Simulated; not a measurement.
# States layer by layer in Se/K(100)

The density of states of Se/K(100), projected onto the atoms of each layer (PBE, 3 × 3 k-points in the plane). Symbols along the top name the layers, the dashed line is the Fermi level. The brightest or darkest 1 % of values share one colour.

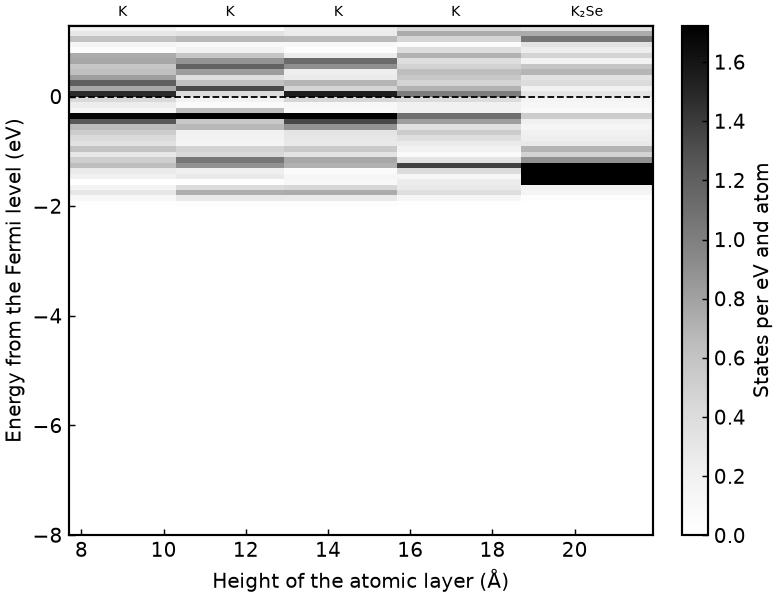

The filled K₂Se states in this window gather around −1.2 eV: 95 % of them lie within 0.75 eV of it. Within 1 eV of the Fermi level the K layer at 9.0 Å has the most states, 0.68 per eV and atom, and the K₂Se layer at 20.3 Å the fewest, 0.32. There is one Se atom to 54.7 Å² of surface. Se sits on the upper face alone, in hollows; whether it would rather sit elsewhere isn't told here. The lower face is bare. Only some of the empty bands were computed, so the map stops below the last of them and may lack states near its top.

The run (relaxation of atoms and DOS, PBE, K10Se, 22 atoms, k-mesh 3×3×1, cutoff 420 eV) took 3.6 min on 4 threads of Arm Neoverse V2, shared host.
